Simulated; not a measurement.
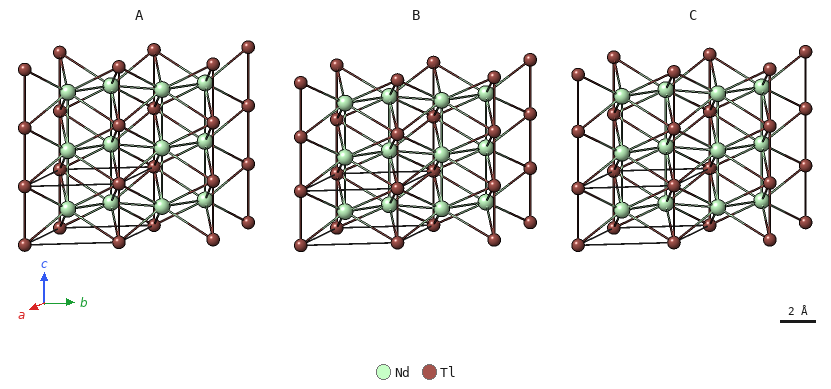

3 geometries from one relaxation of a crystal of Nd2Tl (a generated structure, set up in P6/mmm) (coarse preliminary run), in shuffled order. The picture is a ball-and-stick view of the cell of the calculation, repeated 1 × 2 × 3 with one cell outlined, seen slightly off an axis.

Level of theory: DFT PBE, scalar-relativistic, plane waves, PAW; 4f electrons in the core of a trivalent norm-conserving potential. (plane-wave cutoff 660 eV; k-point mesh 6 × 6 × 6; occupations gaussian; smearing width 0.1 eV; no spin polarisation; cell and atoms relaxed; force threshold 0.04 eV/Å; at most 70 steps)

Put them in the order of the run, from the start to the converged end.

Answer. B, C, A. They are steps 0, 1, 3, at +0.127 eV per cell of the calculation, +23.2 meV per cell of the calculation relative to the last. No atom moves by more than 0.005 Å relative to the cell. Cell: a = b 5.627 → 5.481 Å (−2.6 %), c 3.180 → 3.430 Å (+7.9 %). Volume +2.3 %. Among the contacts that change: Nd–Nd 3.180 → 3.430 Å, Tl–Tl 3.180 → 3.430 Å, Nd–Nd 3.249 → 3.165 Å, Nd–Tl 3.617 → 3.599 Å. The space group stays P6/mmm (No. 191). After 2 accepted moves (3 points after the start) the energy has fallen by 0.127 eV per cell of the calculation. All forces vanish by symmetry, so only the cell relaxes. The pressure goes from 1.45 to −0.10 GPa. The SCF was repeated once at an unchanged geometry on a basis and grid sized afresh for the cell, which shifted the energy by 0.2 meV per cell of the calculation at most. The run took 25 s on 1 thread of Arm Neoverse V1 (shared host), peak memory 0.4 GiB.
